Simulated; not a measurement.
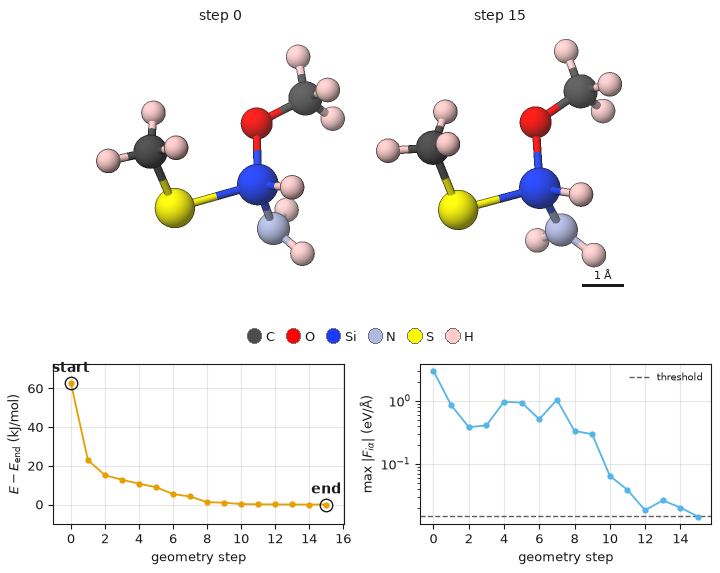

First and last geometry of a relaxation of C2H9NOSSi, with the history of the run. Style: ball-and-stick. Shown at a tilt.

The run was meant to prepare an end point of a later path (inversion) calculation, from a guessed geometry; whether the relaxed structure still is that end point isn't judged here.

These are results of an electronic-structure code, RKS PBE0/def2-SVP, not measurements.

The input:
```yaml
crystal:
  periodic: [false, false, false]
  atoms:
    - { symbol: C, position_ang: [-1.6253, 0.7874, 1.4407] }
    - { symbol: O, position_ang: [-0.4113, 0.3837, 0.9709] }
    - { symbol: Si, position_ang: [-0.3765, -0.5643, -0.3872] }
    - { symbol: "N", position_ang: [-0.7741, -2.0921, 0.1006] }
    - { symbol: S, position_ang: [1.6807, -0.842, -0.9604] }
    - { symbol: C, position_ang: [2.2771, 0.8707, -1.1502] }
    - { symbol: H, position_ang: [-1.4865, 1.468, 2.311] }
    - { symbol: H, position_ang: [-2.1446, 1.4532, 0.6622] }
    - { symbol: H, position_ang: [-2.3046, 0.0095, 1.7759] }
    - { symbol: H, position_ang: [-1.1749, -0.0572, -1.4545] }
    - { symbol: H, position_ang: [-1.13312, -2.10735, 1.02797] }
    - { symbol: H, position_ang: [-1.45865, -2.47558, -0.50444] }
    - { symbol: H, position_ang: [2.164, 1.4354, -0.2236] }
    - { symbol: H, position_ang: [1.6787, 1.3916, -1.9013] }
    - { symbol: H, position_ang: [3.3242, 0.8129, -1.4557] }
basis:
  gaussian: { orbitals: def2-SVP }
hamiltonian:
  xc: pbe0
relax:
  f_tol: 0.015
  max_steps: 40
```

Run as
```bash
dft run input.yaml --threads 2 --pin off --max-ram 3072MiB --backend cpu --events-out ev --progress --plain --runs-dir out
```

Read the history and describe the run.

Answer. It converged. After 15 geometry steps the energy has fallen by 62.8 kJ/mol. Largest force component: 3 eV/Å at the start, 0.015 eV/Å at the end. H11 moves most after the best rigid fit: 1.02 Å. Largest moves by element: H 1.02 Å, O 0.33 Å, C 0.26 Å, N 0.22 Å, S 0.17 Å, Si 0.12 Å. Among the contacts that change: Si3–H10 1.426 → 1.494 Å, Si3–N4 1.652 → 1.712 Å, C1–H8 1.148 → 1.106 Å, C1–O2 1.363 → 1.401 Å. Among the angles between lasting bonds that change: Si3–N4–H12 110.1° → 121.9°, Si3–N4–H11 112.1° → 122.9°, N4–Si3–H10 114.5° → 105.6°.

Run time: the PBE0/def2-SVP relaxation behind this (15 atoms in its input) took 67 s of wall time on 2 threads of Intel Xeon Platinum 8488C (Sapphire Rapids), with a peak memory of 0.38 GiB. The host was shared with other jobs. The program was a development build.
